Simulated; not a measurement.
Input of the run:

```
crystal:
  lattice:
    - [3.8799984058, 0.0, 0.0]
    - [0.0, 3.8799984058, 3.8799984058]
    - [0.0, 0.0, 7.7599968116]
  atoms:
    - { symbol: Eu, position: [0.0, 0.0, 0.0], spin: 7.66 }
    - { symbol: Hg, position: [0.5, 0.5, 0.0] }
    - { symbol: Eu, position: [0.0, 0.0, 0.5], spin: -7.66 }
    - { symbol: Hg, position: [0.5, 0.5, 0.5] }
basis:
  ecutwfc: 420
  ecutrho_ratio: 4
kpoints:
  mp_grid: { grid: [8, 8, 8] }
  band_path:
    path:
      - [[0.0, 0.0, 0.0], [0.0, 0.5, 0.0], [0.5, 0.5, 0.0], [0.0, 0.0, 0.0], [0.5, 1.0, 1.0], [0.0, 0.5, 0.0]]
      - [[0.5, 1.0, 1.0], [0.5, 0.5, 0.0]]
    npoints: 6
hamiltonian:
  xc: lda
  hubbard: { sites: [{ species: Eu, l: f, u_eff: 5.0 }] }
scf:
  occupations: { method: gaussian, width: 0.05 }
  lower_state_search: "off"
output:
  forces: true
  stress: true
  eigenvalues: true
  populations: true
  hubbard: { sites: [{ species: Eu, l: f }] }
  eigenstates:
    nscf_kmesh: { grid: [8, 8, 8] }
    top_band: c78
    exchange_couplings: { magnetic: [{ site: 0 }, { site: 2 }] }
    magnetocrystalline_anisotropy: {}
magnetization:
  spin_polarized: true
checkpoint:
  read: start.run
  write: ck
  compress: false
  write_wavefunctions: false
  write_every: 100000
```

Launched with:
```bash
dft run input.yaml --threads 4 --pin off --max-ram 9216MiB --backend cpu --events-out ev --progress --plain --runs-dir out
```

Predict the main features of the band structure. The path is Γ–X–M–Γ–R–X|R–M.

A metal: bands cross the Fermi level along this path. At Γ the nearest levels lie 1.88 eV below and 0.35 eV above the Fermi level.

Spin-orbit coupling is left out, which matters for Hg and Eu.

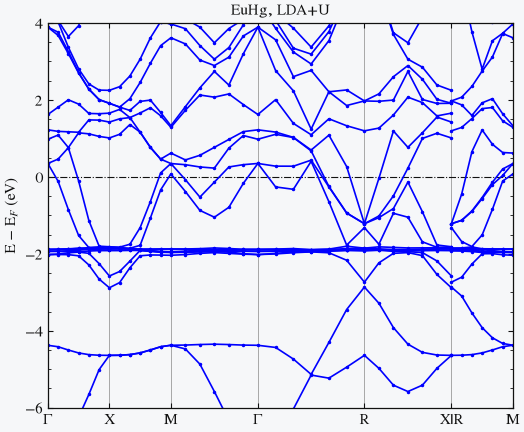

Band structure. Energies are counted from the Fermi level. The path has few k points, so lines between them are rough.

The LDA+U single point behind this (4 atoms in its input) took 3.4 min of wall time on 4 threads of Intel Xeon 6975P-C (Granite Rapids), with a peak memory of 3.2 GiB. The host was shared, so the time is rough. The program was a development build.
